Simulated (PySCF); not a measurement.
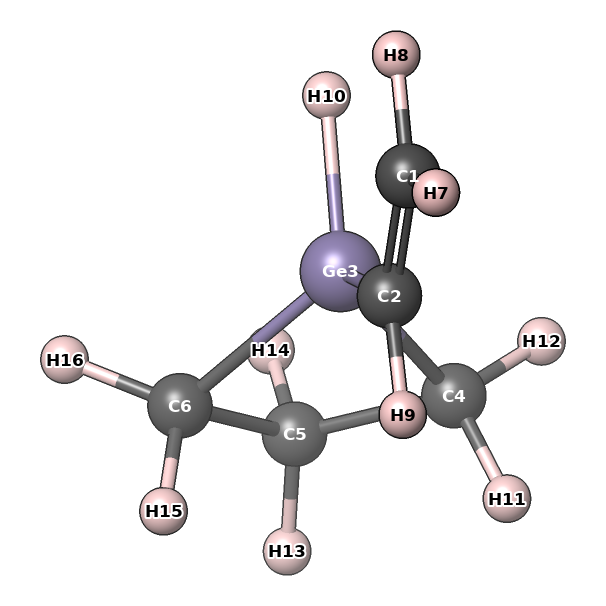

Ge3 lies behind C2. The molecule seen a little off the C2–Ge3 bond, C2 in front. Depth is shown by fading: the farther an atom, the more it takes the colour of the background. The computed structure is the end point of a PBE0-D3(BJ)/def2-SVP optimisation. No frequency run is at hand to confirm it as a minimum.

What is the torsion angle C1–C2–Ge3–C4? The sign is positive where the front bond must turn clockwise to cover the back bond.

135°, anticlinal.

Run time: the PBE0-D3(BJ)/def2-SVP geometry optimisation behind this (16 atoms in its input) needed 1.7 min of wall time on one thread of Arm Neoverse V1, with a peak memory of 0.6 GiB. The host was shared with other jobs.
